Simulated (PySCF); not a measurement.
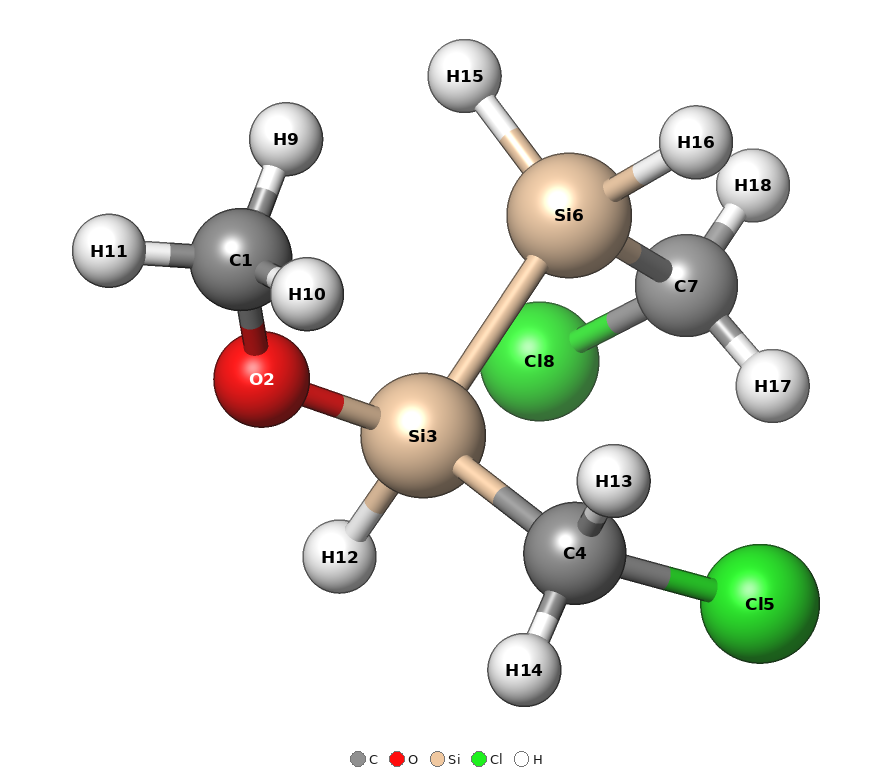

Computed geometry: GFN2-xTB optimisation. No frequency run is at hand to confirm it as a minimum. Electric field gradients from the ground-state density, PBE0/pcSseg-1 (PySCF 2.14.0), non-relativistic apart from any core potentials.

Give the largest field-gradient component, the quadrupole coupling constant and the asymmetry for 17O at O2 (Q = −25.6 mb), 35Cl at Cl5 (Q = −81.7 mb), 35Cl at Cl8 (Q = −81.7 mb), 2H at H9 (Q = 2.86 mb), 2H at H10 (Q = 2.86 mb).

```tsv
atom	V_zz (a.u.)	e²qQ/h (MHz)	η
O2	1.732	−10.42	0.32
Cl5	3.947	−75.8	0.05
Cl8	4.010	−77.0	0.03
H9	0.297	0.199	0.09
H10	0.297	0.200	0.08
```

The geometry is semi-empirical. Around Si such bond lengths and angles can be off by a tenth of an ångström or more and by several degrees, and values that hang on the shape move with them.

The PBE0/pcSseg-1 NMR shielding run behind this (18 atoms in its input) took 82 s of wall time on one thread of Arm Neoverse N1, with a peak memory of 0.95 GiB. The host was shared with other jobs, which can slow a run.
